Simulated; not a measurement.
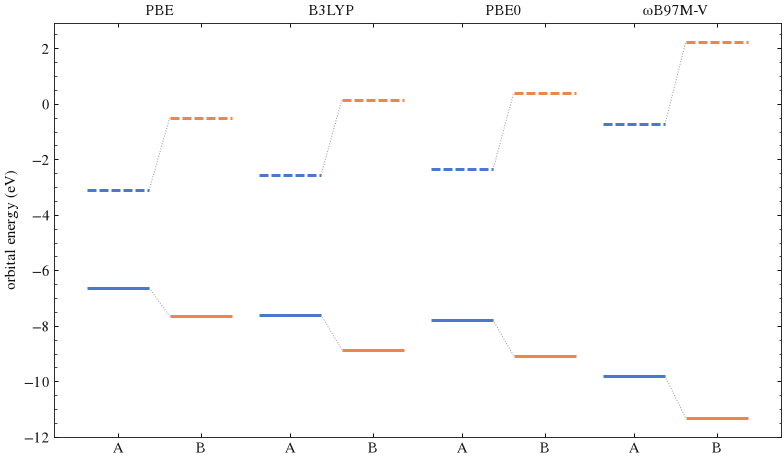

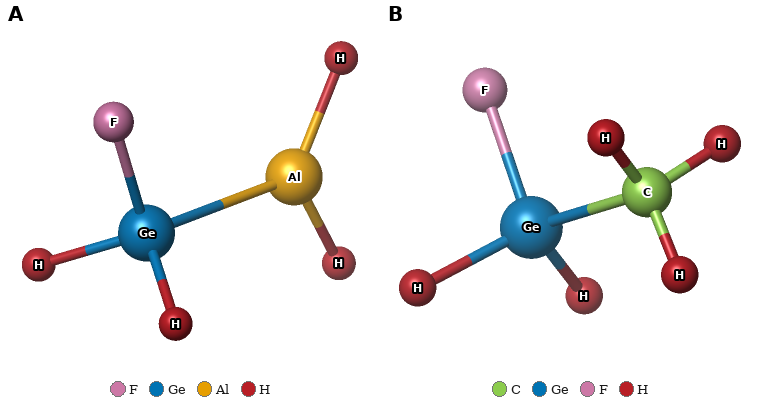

One change: A, AlGeH₄F (SMILES [F][GeH2][AlH2]), becomes B, CH₅FGe (SMILES [CH3][GeH2][F]). AlH₂ on Ge is replaced by CH₃. HOMO (solid) and LUMO (dashed) computed in def2-TZVPP at PBE0-D4/def2-TZVP geometries, both minima by their frequencies, gas phase. Empty levels above zero depend strongly on the basis.

Q: What does the change do to HOMO and LUMO?

A: PBE: the HOMO falls by 1.02 eV, the LUMO rises by 2.61 eV, and the separation goes from 3.53 to 7.15 eV. B3LYP: the HOMO falls by 1.25 eV, the LUMO rises by 2.69 eV, and the separation goes from 5.04 to 8.98 eV. PBE0: the HOMO falls by 1.28 eV, the LUMO rises by 2.77 eV, and the separation goes from 5.43 to 9.48 eV. ωB97M-V: the HOMO falls by 1.51 eV, the LUMO rises by 2.95 eV, and the separation goes from 9.09 to 13.55 eV.

Q: Do the functionals agree on the effect?

A: They agree on the direction for both levels; the HOMO shift lies between −1.51 and −1.02 eV and the LUMO shift between 2.61 and 2.95 eV, while the separations themselves differ by up to 6.4 eV between functionals.
